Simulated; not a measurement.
# Photoemission of Si(111) with OH, part 3 of 4

Aim: core-level components, unfolded bands and work function of Si(111) with OH.

DFT, PBE, plane-wave PAW, scalar-relativistic; PAW set soft_1 (the session's first sound run).

So far, gap on the k-mesh (eV): step 2 (relaxing the atoms) 0.930.

### 3. Bands by layer (continued)

The intensity has structure finer than the step of the table below, so its rows give means over 2 eV, whole bins alone (the curve runs from -22.5 to 1.38 eV). Peaks (eV: height): O K -8.1: 31.4, -4.1: 99.9; O K, E along x -8.0: 33.2, -4.2: 85.4; O K, E along y -4.0: 157; O K, E along z -9.3: 50.4, -8.1: 49.5, -4.5: 75.7; Si K-beta -1.8: 99.8.

Shapes are the site's partial DOS without matrix elements, which overweights lines from ligand s bands. The intensity by emission energy less the core level's binding energy, zero at the valence-band maximum; means over each step; 7 of 9 lines; values in % of the unpolarised maximum:

```
emission energy less the core level's binding energy (eV)    O K  O K, E along x  O K, E along y  O K, E along z  Si K-beta  Si K-beta, E along x  Si K-beta, E along y
                                                      -20  0.937            1.80           0.636           0.373       1.12                 0.357                 0.352
                                                      -18  0.396           0.544           0.263           0.383      0.581                 0.417                 0.414
                                                      -16  0.445           0.467           0.272           0.597      0.654                 0.614                 0.610
                                                      -14  0.767           0.704           0.403            1.19       1.10                  1.11                  1.10
                                                      -12   2.42            1.83           0.867            4.55       3.43                  3.59                  3.54
                                                      -10   16.2            11.7            4.25            32.6       11.9                  13.0                  12.6
                                                       -8   23.3            24.9            9.39            35.7       17.4                  17.4                  17.3
                                                       -6   26.9            39.5            20.5            20.7       28.6                  28.1                  28.4
                                                       -4   71.4            63.7             102            48.6       60.7                  58.7                  60.5
                                                       -2   21.9            19.3            37.6            8.76       85.8                  89.5                  87.6
                                                        0   3.07            2.87            5.10            1.23       20.1                  25.2                  25.9
```

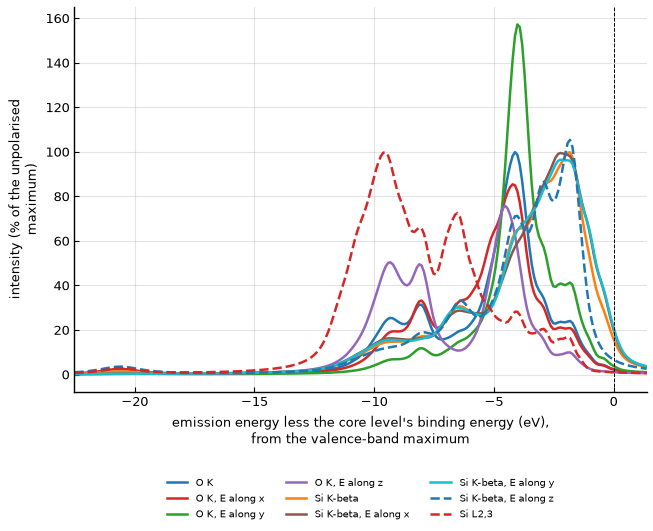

Intensity, plotted against emission energy less the core level's binding energy.

Window up to 4.6 eV. Shell moments, by row:

```
element  shell  occupied states an atom  centre of occupied part (eV)  rms width of occupied part (eV)  centre up to the window's top (eV)  rms width up to the window's top (eV)
      O     2s                    1.651                         -18.8                            4.927                              -16.97                                  7.664
      O     2p                    5.067                        -5.443                            2.771                               -5.12                                  3.169
      H     1s                   0.8024                        -8.289                            5.923                              -4.851                                  7.322
     Si     3s                    1.193                        -8.187                            2.756                              -5.365                                  5.404
     Si     3p                    2.687                        -3.978                             2.92                              -1.468                                  4.177
```

Shapes are the site's partial DOS without matrix elements, which overweights lines from ligand s bands. Emission peaks, by row:

```
                line  energy (eV)  height (%)
                 O K       -9.294       25.45
                 O K       -8.044       31.54
                 O K       -4.094         100
                 O K       -1.844       24.09
      O K, E along x       -8.044       33.33
      O K, E along x       -4.194       85.56
      O K, E along x       -2.244       21.16
      O K, E along y       -8.044       11.88
      O K, E along y       -3.994       157.8
      O K, E along y       -2.244        40.9
      O K, E along y       -1.794       41.34
      O K, E along z       -9.344       50.51
      O K, E along z       -8.094       49.68
      O K, E along z       -4.544       75.78
      O K, E along z       -1.844       10.01
           Si K-beta       -6.444       30.65
           Si K-beta       -1.844         100
Si K-beta, E along x       -6.444       28.73
Si K-beta, E along x       -2.244       99.51
Si K-beta, E along y       -6.494       30.13
Si K-beta, E along y       -2.194       96.52
Si K-beta, E along z       -7.944       19.01
Si K-beta, E along z       -6.394       33.24
Si K-beta, E along z       -4.044       71.44
Si K-beta, E along z       -2.944       86.72
Si K-beta, E along z       -1.844       105.6
             Si L2,3       -9.544         100
             Si L2,3       -8.094       66.21
             Si L2,3       -6.544       72.63
             Si L2,3       -4.044       28.41
             Si L2,3       -2.944       20.61
             Si L2,3       -1.894       17.05
```

Broadened DOS, unweighted empty DOS against E, zero at the valence-band maximum; read off at these points:

```
E (eV)  broadened DOS, unweighted empty DOS (states/eV/cell)
 0.000                                                4.5e-4
 0.250                                                0.0208
 0.500                                                 0.321
 0.750                                                  1.72
 1.000                                                  3.51
 1.250                                                  4.24
 1.500                                                  8.02
 1.750                                                  13.4
 2.000                                                  14.4
 2.250                                                  13.4
 2.500                                                  16.3
 2.750                                                  20.8
 2.931                                                  21.7
 3.000                                                  21.4
 3.250                                                  18.8
 3.500                                                  17.3
 3.750                                                  19.0
```

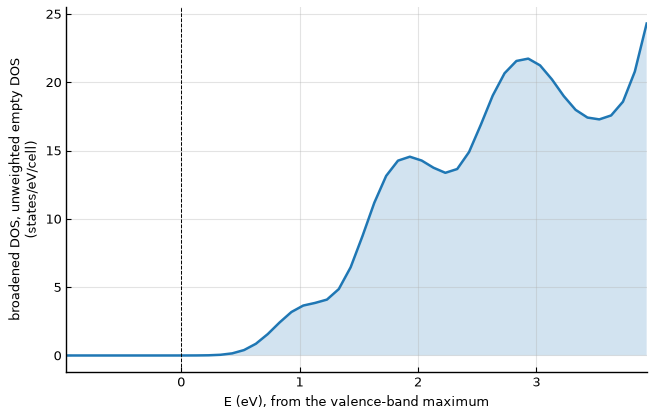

Broadened DOS, unweighted empty DOS, plotted against E.

Recipe: projected DOS times atomic cross section and asymmetry factor (linear light, 0° from the polarisation), occupied states only, Fermi edge at 300 K, a Lorentzian width of 0.05 eV growing by 0.08 eV per eV of binding energy, and a resolution of 0.1 eV. Each atom is damped by exp[−depth/(λ cos θ)], θ = 0° from the normal, λ from the universal curve. Curves are cut 10 eV under the photon energy, above any shell that the free atom's threshold puts out of reach, or at the lower edge of the window: 11.2 eV at 21.2 eV, 22.5 eV at 60 eV, 22.5 eV at 1486.7 eV and 22.5 eV at 8047.8 eV. Matrix elements of the solid and inelastic losses aren't modelled, nor non-dipole terms, which matter above 3 keV.

How the area divides among the shells (%):

```
shell  21.2 eV  60 eV  1486.7 eV  8047.8 eV
 O 2s      0.0   12.3       28.3       20.1
 O 2p     75.4   69.6        3.0        0.3
 H 1s     12.5    1.2        0.1        0.0
Si 3s      4.7    6.6       55.0       76.9
Si 3p      7.4   10.3       13.6        2.6
```

Regions along c: top from 15.2 to 21.7 Å, middle from 9.8 to 14.9 Å, bottom from 3.0 to 9.5 Å.

States with weight above 0.08 nearest the zero at K of the zone, within the window kept, -7.1 to 4.2 eV (levels that the program groups as degenerate share a row):

```
E (eV)  weight, total  weight, top  weight, middle  weight, bottom
 -4.25           1.00         0.26            0.33            0.35
 -4.02           1.00         0.20            0.13            0.60
 -3.43           1.00         0.06            0.41            0.48
 -3.26           1.00         0.46            0.39            0.09
 -2.37           1.00         0.14            0.58            0.23
 -2.08           1.00         0.34            0.55            0.07
  2.00           1.00         0.18            0.69            0.11
  2.54           1.00         0.09            0.53            0.32
  2.68           1.00         0.14            0.54            0.26
  4.08           1.00         0.25            0.43            0.27
```

States with weight above 0.08 nearest the zero at Γ of the zone, within the window kept, -7.1 to 4.2 eV (levels that the program groups as degenerate share a row):

```
E (eV)  weight, total  weight, top  weight, middle  weight, bottom
 -1.78           1.00         0.16            0.56            0.26
 -1.02           1.00         0.05            0.71            0.19
 -1.00           1.00         0.03            0.70            0.22
 -0.55           1.00         0.17            0.26            0.47
 -0.48           1.00         0.11            0.29            0.51
 -0.10           1.00         0.25            0.48            0.18
  0.00           1.00         0.32            0.46            0.11
  1.41           1.00         0.42            0.46            0.06
  1.80           1.00         0.07            0.55            0.32
  2.22           1.00         0.04            0.50            0.42
```

States with weight above 0.08 nearest the zero at M of the zone, within the window kept, -7.1 to 4.2 eV (levels that the program groups as degenerate share a row):

```
E (eV)  weight, total  weight, top  weight, middle  weight, bottom
 -2.91           1.00         0.24            0.54            0.19
 -2.59           1.00         0.04            0.69            0.23
 -2.08           1.00         0.18            0.57            0.20
 -1.90           1.00         0.17            0.31            0.44
 -1.32           1.00         0.30            0.47            0.13
  0.93           1.00         0.10            0.69            0.16
  1.54           1.00         0.15            0.48            0.32
  1.58           1.00         0.22            0.31            0.35
  2.05           1.00         0.18            0.55            0.19
  2.94           1.00         0.22            0.54            0.22
```

The largest force component on a free atom is 0.017 eV/Å, so the atoms are at rest for these settings too.

Wall times in the study that this comes from, which may hold more runs than are used here (PBE, Si6H2O, 36 atoms, k-mesh 3×3×1), all on 4 threads of Intel Xeon at 2.50GHz (Skylake/Cascade Lake), shared host:

| run | cutoff | wall time |
| --- | --- | --- |
| relaxation of atoms | 420 eV | 3.6 min |
| SCF, states at listed k-points and DOS | 420 eV | 6.1 min |
| SCF and DOS (altered settings) | 1380 eV | 7 min |

(Part 3 of 4 ends here.)

[Logs are printed without paths, hosts, clocks, repeated set-up lines and the standing remarks that a program may print on its own settings, such as how far it seeks lower states.]

[Hosts, paths, dates, database ids (printed as entryN), source tags and the programs' standing remarks are cut or masked in the printed files.]

[Maps of the electrostatic potential energy from the program leave out the sawtooth potential of an applied field or a dipole correction, so their vacuum need not be flat; work functions include it.]
